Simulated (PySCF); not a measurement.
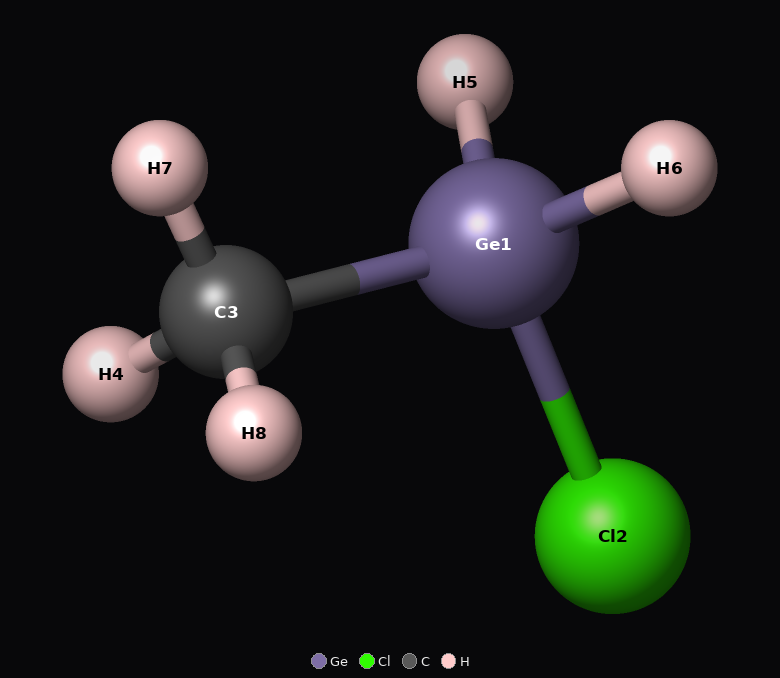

Numbered structure. The geometry was computed by an optimisation with PBE0-D4/def2-TZVP. No frequency run is at hand to confirm it as a minimum.

What are the angles Cl2–Ge1–C3, Cl2–Ge1–H5, C3–Ge1–H5, H5–Ge1–H6, Ge1–C3–H7, Ge1–C3–H4, H4–C3–H8, H4–C3–H7?

| angle | degrees |
| --- | --- |
| Cl2–Ge1–C3 | 107.5 |
| Cl2–Ge1–H5 | 106.2 |
| C3–Ge1–H5 | 112.8 |
| H5–Ge1–H6 | 110.9 |
| Ge1–C3–H7 | 110.0 |
| Ge1–C3–H4 | 109.8 |
| H4–C3–H8 | 109.1 |
| H4–C3–H7 | 109.1 |

Cost: the PBE0-D4/def2-TZVP run behind this (8 atoms in its input) needed 5.5 min on 4 threads of Arm Neoverse V2. The host was shared with other jobs.
